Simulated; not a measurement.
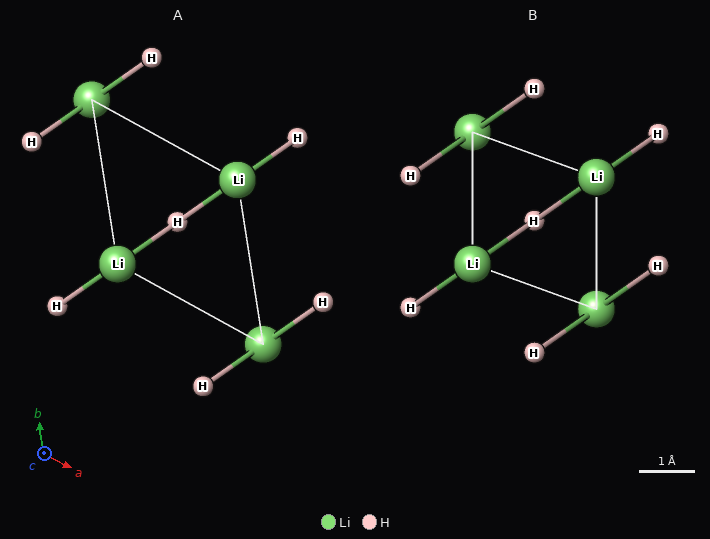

Two geometries of solid Li$_{2}$H (a generated structure, set up in Cmmm) (coarse preliminary run), drawn at one scale. One is the start of a relaxation, the other its converged end. A ball-and-stick model of the cell of the calculation, seen along the c axis.

These are results of an electronic-structure code, DFT PBE, scalar-relativistic, plane waves, PAW, not measurements. (plane-wave cutoff 420 eV; k-point mesh 8 × 8 × 4; occupations gaussian; smearing width 0.1 eV; no spin polarisation; cell and atoms relaxed; force threshold 0.04 eV/Å; at most 70 steps)

> Which of the two is the end point?

Structure A is the relaxed one. The largest moves relative to the cell, 0.43 Å, are those of Li atoms. H stays in place. The volume changes by +21.9 %, with a = b 2.438 → 3.075 Å (+26.1 %), c 5.825 → 5.306 Å (−8.9 %), γ 110.0° → 127.7°. Near-neighbour distances that change, for instance: Li–Li 3.708 → 2.522 Å, Li–Li 2.117 → 2.783 Å, Li–Li 2.438 → 3.075 Å, H–Li 2.323 → 1.851 Å. Near contacts open: Li–Li (2.12 → 2.78 Å). The space group stays Cmmm (No. 65). The energy falls by 522 meV per atom in 10 accepted moves (12 points after the start). Largest force component: 2 eV/Å at the start, 0.019 eV/Å at the end. Pressure: 4.15 GPa at the start and 0.18 GPa at the end. At 2 points the geometry stayed and the basis and grid were re-selected for the new cell (energy shift of 6.6 meV per atom at most each time). Cost: 6.8 s on 1 thread of AMD EPYC 9R45 96-Core Processor (Zen 5), on a shared host, peak memory 0.36 GiB.
